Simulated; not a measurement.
Sn5Si: single-point calculation

- system: Sn5Si (P3m1, 6 atoms in the cell)
- method: DFT, PBE, plane waves, PAW, no spin polarisation

The structure was built on a prototype by a generator. The geometry comes from this level: r2SCAN (a point of a series of volumes). It belongs to a series of runs on one base structure; here: volume +4%. Figures and captions count atoms from 1; the log counts them from 0 in places.

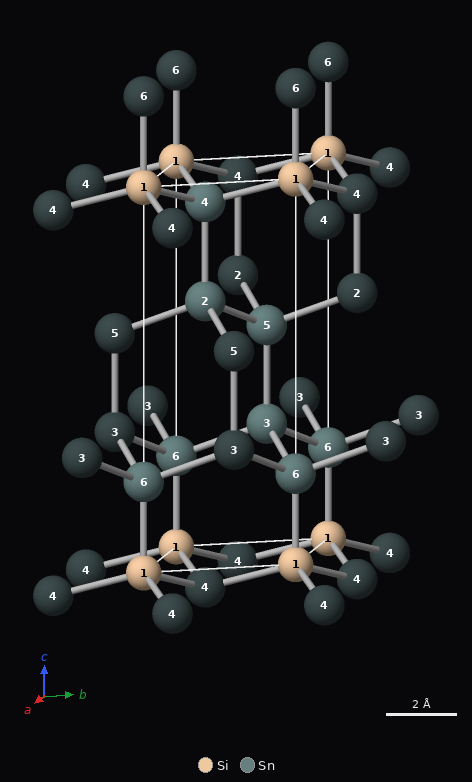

Fig. 1: The input geometry (ball-and-stick view of the cell of the calculation, seen slightly off an axis; neighbours outside the cell are drawn fainter; atoms are numbered from 1 in the order of the input). An atom can appear more than once, as a periodic image. Near neighbours in the periodic cell (some may lie outside the picture): Si has 4 Sn at 2.64 to 2.75 Å; Sn has 4 Sn at 2.84 to 2.88 Å; Sn has 3 Si at 2.75 Å and 1 Sn at 2.88 Å; Sn has 1 Si at 2.64 Å and 3 Sn at 2.84 Å.

**Summary**

- outcome: converged
- space group (tolerance 0.01 Å): P3m1 (156)
- electrons treated: 74
- free energy: −30753.8893 eV
- Fermi energy: 6.937 eV
- band gap: none (metallic)
- pressure: 1.16 GPa
- largest force (length of the vector): 0.553 eV/Å
- hardware: 2 threads of Arm Neoverse V1, 24 GiB of memory available, shared host
- wall time: 1.6 s (CPU time 2.9 s)
- peak memory: 0.32 GiB

The program warns: the cutoff is below the recommended one. The k-point mesh is coarse for a cell of this size, so the results may not be converged.

**The input**
```yaml
crystal:
  lattice:
    - [4.5794848006, 0.0, 0.0]
    - [-2.2897424003, 3.9659501735, 0.0]
    - [0.0, 0.0, 11.1994758378]
  atoms:
    - { symbol: Si, position: [0.0, 0.0, -0.0006110517] }
    - { symbol: Sn, position: [0.6666666667, 0.3333333333, 0.6743915102] }
    - { symbol: Sn, position: [0.3333333333, 0.6666666667, 0.3270475006] }
    - { symbol: Sn, position: [0.6666666667, 0.3333333333, 0.9316025061] }
    - { symbol: Sn, position: [0.3333333333, 0.6666666667, 0.5825153637] }
    - { symbol: Sn, position: [0.0, 0.0, 0.2350541712] }
kpoints:
  mp_grid: { grid: [3, 3, 2] }
hamiltonian:
  xc: pbe
scf:
  occupations: { method: fermi_dirac, width: 0.02 }
  n_extra_bands: 5
output:
  forces: true
  stress: true
  eigenvalues: true
basis:
  ecutwfc: 260
```

Launch command:
```bash
dft run input.yaml --threads 2 --pin off --max-ram 3686MiB --backend cpu --events-out ev --progress --plain --runs-dir out
```

**What the program printed**
```
Warning: basis.ecutwfc = 260 eV is below the records' recommended 420 eV, and the density's cutoff is lower with it unless basis.ecutrho_ratio is high enough to keep the records' density cutoff: compare with a run at a higher cutoff
scf.n_extra_bands = 5 over 37 filled bands (N_el = 74.0): the run solves 42 bands
Engine: dft, aarch64-unknown-linux-gnu
Pseudopotentials: kind: paw
Pseudopotential: Si, paw, valence charge 4, recommended cutoff 420 eV (normal), Si.paw
Pseudopotential: Sn, paw, valence charge 14, recommended cutoff 420 eV (normal), Sn.paw
Functional definition: PBE
  parameter kappa = 0.804
  parameter beta = 0.06672455060314922
  exchange = pbe_x(kappa = kappa, mu = beta*pi^2/3)
  correlation = pbe_c(beta = beta)
Crystal: 6 atoms, lattice volume = 203.405 Å³
Basis set: ecut = 260 eV, 1937 PW (Γ), exchange–correlation on 50×50×120 points (8 copies of the dense FFT grid, shifted against one another)
Bands: 42, of which v1, the nominal top of the filled ones, is band 37 counted from 1 (36 counted from 0)
Symmetry: 6 space group operations
Space group: P3m1 (ITA 156), of the structure as read, at distance tolerance 5.9e-5 Å
k-points: 6 of 18 (time reversal used)
Non-local potential: Si, projectors of the file, l = 0: 2, l = 1: 2, l = 2: 2
Non-local potential: Sn, projectors of the file, l = 0: 2, l = 1: 2, l = 2: 2, l = 3: 2
PAW form: soft (Blöchl's): semilocal exchange-correlation on the pseudo side does not see the compensation charge
PAW one-centre angular grid: Si, 110 points (default); XC on 64 Gauss nodes
PAW one-centre angular grid: Sn, 590 points (default); XC on 64 Gauss nodes
Initial density: superposition of atomic densities (neutral atoms: chi_scale 0, normalization atom), corrected by the library's trained network
Initial wavefunctions: pseudopotential atomic-orbital guess
Functional: x = pbe(κ = 0.804, μ = 0.2195149727645171), c = pbe(β = 0.06672455060314922)
SCF iter   1: F=—  HF=-30753.910839 eV  |F-HF|=—  |Δ(HF+E_count)|=         —  Δρ=6.55e-3  dr2=5.77e-2  ethr=1.77e-3  ⟨swp⟩=8.0  Hψ=987  notcnv=0
preconditioner: auto → LDOS  [insulator: Δε(μ)=0.051 eV  Ē_g=17.643 eV  σ=0.020 eV  W_gap=0.56  n_scr=38 (ndim 8)  ℏωp=22.4 eV  f_vac=0.078  D(μ)=1.93/eV (n_scr^D=4)  ε∞_Penn≈2.6  β→1.0]
SCF iter   2: F=—  HF=-30753.905423 eV  |F-HF|=—  |Δ(HF+E_count)|=   5.42e-3  Δρ=3.95e-3  dr2=3.09e-2  ethr=7.80e-5  ⟨swp⟩=3.0  Hψ=573  notcnv=0  defer=3
SCF iter   3: F=—  HF=-30753.889547 eV  |F-HF|=—  |Δ(HF+E_count)|=   1.59e-2  Δρ=5.50e-4  dr2=1.14e-3  ethr=4.18e-5  ⟨swp⟩=3.0  Hψ=521  notcnv=0  defer=3
SCF iter   4: F=—  HF=-30753.889326 eV  |F-HF|=—  |Δ(HF+E_count)|=   2.21e-4  Δρ=1.95e-4  dr2=2.34e-4  ethr=1.54e-6  ⟨swp⟩=2.0  Hψ=472  notcnv=0  defer=3
SCF iter   5: F=—  HF=-30753.889295 eV  |F-HF|=—  |Δ(HF+E_count)|=   3.02e-5  Δρ=4.72e-5  dr2=9.65e-6  ethr=3.17e-7  ⟨swp⟩=2.0  Hψ=464  notcnv=0  defer=3
SCF iter   6: F=—  HF=-30753.889333 eV  |F-HF|=—  |Δ(HF+E_count)|=   3.78e-5  Δρ=2.03e-5  dr2=2.33e-6  ethr=1.30e-8  ⟨swp⟩=2.0  Hψ=322  notcnv=0  defer=3
SCF iter   7: F=-30753.889333 eV  HF=-30753.889333 eV  |F-HF|=1.47e-8  |Δ(HF+E_count)|=   2.09e-7  Δρ=4.60e-6  dr2=7.27e-8  ethr=1.35e-10  ⟨swp⟩=6.8  Hψ=1113  notcnv=0
SCF 1 converged in 7 iterations: F = -30753.889333 eV  dr2 = 7.27e-8
  greatest PAW one-centre occupation: 0.997 electrons in one spin orbital (limit 2), on the Sn atom at site 3 (counted from 0), in its partial waves of l = 2
```

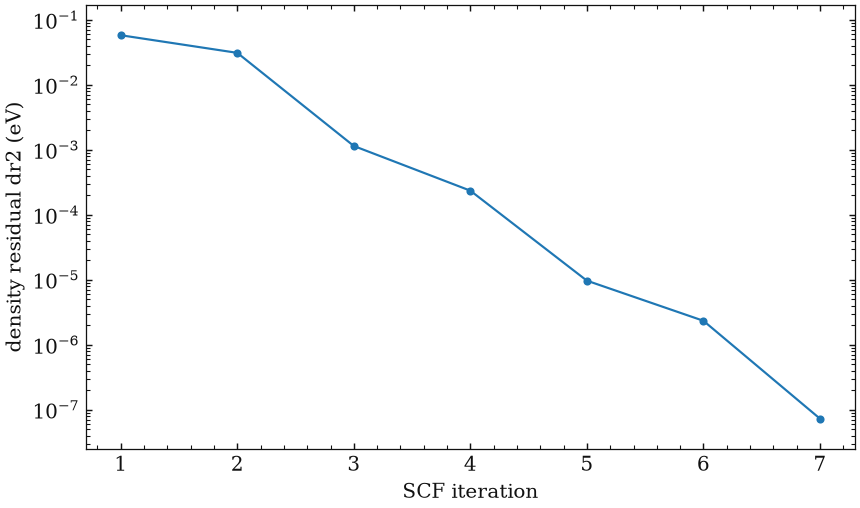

Fig. 2: Convergence of the self-consistent field: density residual dr2 against the SCF iteration. The residual falls at every step.

```
SCF converged after 7 iterations
Free energy (F): -30753.889333 eV
Harris-Foulkes:  -30753.889333 eV  (|F-HF|=1.47e-8)
Internal energy: -30753.886531 eV  (E = F + TS)
E sigma→0 (E₀):  -30753.887932 eV
Entropy (-TS):   -0.002801 eV (-0.467 meV/atom)
Fermi energy:    6.937294 eV
--- Per-component energies (eV) ---
  E_band       = -670.455756
  E_kinetic    = 987.664060
  E_local      = -6287.943956  (includes V_loc(G=0)·N_el)
  E_nonlocal   = -142.605748
  E_hartree    = 3544.896329
  E_xc         = -1965.973281
  E_vxc        = -524.396827  (∫ρ·V_xc dr)
  E_paw        = -21199.425094  (= ΣΔE_a)
  E_vpaw       = -1792.977176  (= ΣTr[D̂ρ^β])
  E_aug_tail   = 0.000074  (compensation charges beyond the density's cutoff)
  E_ewald      = -5690.498915
  E_smearing   = -0.002801  (= −TS)
  E_closure    = 0.000000  (closes the sum)
  Σ components = -30753.889333   (vs F -30753.889333, Δ=0.00e0)
--- Forces (eV/Å), atoms counted from 1 ---
  atom   1  Si     0.00000000     0.00000000    -0.39318253
  atom   2  Sn     0.00000000     0.00000000     0.01204019
  atom   3  Sn     0.00000000     0.00000000    -0.01914056
  atom   4  Sn     0.00000000     0.00000000     0.55288231
  atom   5  Sn     0.00000000     0.00000000    -0.00199003
  atom   6  Sn     0.00000000     0.00000000    -0.15066699
  max |Σ_I F_I| component: 5.76e-5 eV/Å
--- Stress (GPa, compression-positive) ---
        1.896070       0.000000       0.000000
        0.000000       1.896070       0.000000
        0.000000       0.000000      -0.322201
  P = ⅓ Tr σ = 1.1566 GPa (11.566 kbar)
--- Band table (eV; the first three rows and the last of 6) ---
  k-point 0: bands = ["-14.8077", "-14.8077", "-14.7774", "-14.7774", "-14.7747", "-14.7265", "-14.6925", "-14.6925", "-14.6602", "-14.6602", "-14.5713", "-14.5522", "-14.5522", "-14.5238", "-14.5238", "-14.4704", "-14.4585", "-14.4585", "-14.4372", "-14.4372", "-14.4369", "-14.3832", "-14.3832", "-14.3689", "-14.3689", "-3.4359", "-2.5464", "-2.3307", "1.8302", "1.9801", "5.8388", "5.8388", "6.0557", "6.2943", "6.2943", "6.9208", "6.9535", "7.1162", "7.1162", "7.4385", "9.1022", "9.1022"]
  k-point 1: bands = ["-14.8029", "-14.8029", "-14.7763", "-14.7763", "-14.7727", "-14.7240", "-14.6948", "-14.6948", "-14.6575", "-14.6575", "-14.5734", "-14.5497", "-14.5497", "-14.5181", "-14.5181", "-14.4760", "-14.4494", "-14.4494", "-14.4434", "-14.4307", "-14.4307", "-14.3818", "-14.3818", "-14.3600", "-14.3600", "-3.2259", "-3.1158", "-1.8108", "0.7538", "4.0203", "4.2553", "5.7868", "5.7868", "6.5696", "6.5696", "6.6756", "6.8106", "6.8106", "7.4638", "7.7959", "9.5401", "9.5401"]
  k-point 2: bands = ["-14.8267", "-14.8128", "-14.7895", "-14.7769", "-14.7437", "-14.6995", "-14.6493", "-14.6491", "-14.6244", "-14.6053", "-14.5843", "-14.5579", "-14.5568", "-14.5276", "-14.5216", "-14.5144", "-14.4974", "-14.4790", "-14.4761", "-14.4577", "-14.4211", "-14.3965", "-14.3661", "-14.3585", "-14.3454", "-2.5494", "-1.7272", "-1.4732", "0.8325", "1.0553", "2.3199", "3.9968", "4.5021", "4.8073", "5.5008", "5.6352", "5.8669", "7.8513", "8.1577", "8.4422", "8.7471", "9.6378"]
  k-point 5: bands = ["-14.8320", "-14.8288", "-14.8155", "-14.7821", "-14.7210", "-14.6629", "-14.6240", "-14.6035", "-14.5947", "-14.5889", "-14.5751", "-14.5658", "-14.5589", "-14.5514", "-14.5432", "-14.5384", "-14.5323", "-14.5260", "-14.5081", "-14.4917", "-14.4573", "-14.4035", "-14.3851", "-14.3388", "-14.3266", "-1.3194", "-1.1044", "-1.0619", "0.3819", "0.4072", "0.5173", "3.8114", "3.9065", "3.9099", "4.7269", "4.7773", "4.8932", "9.1733", "9.2764", "9.5063", "9.9344", "10.1000"]
```

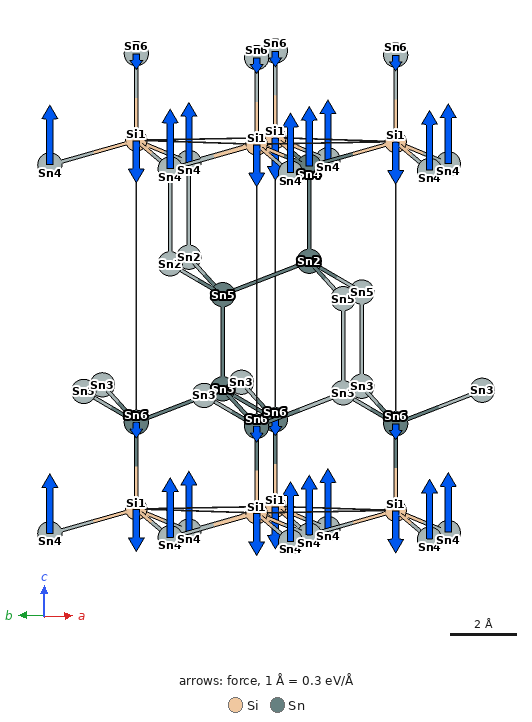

Fig. 3: Forces on the atoms as blue arrows (ball-and-stick view of the cell of the calculation, seen at an oblique angle; neighbours outside the cell are drawn fainter; atoms are numbered from 1 in the order of the input); the smallest are left out. The largest act on Sn4 (0.55 eV/Å); Si1 (0.39 eV/Å). 
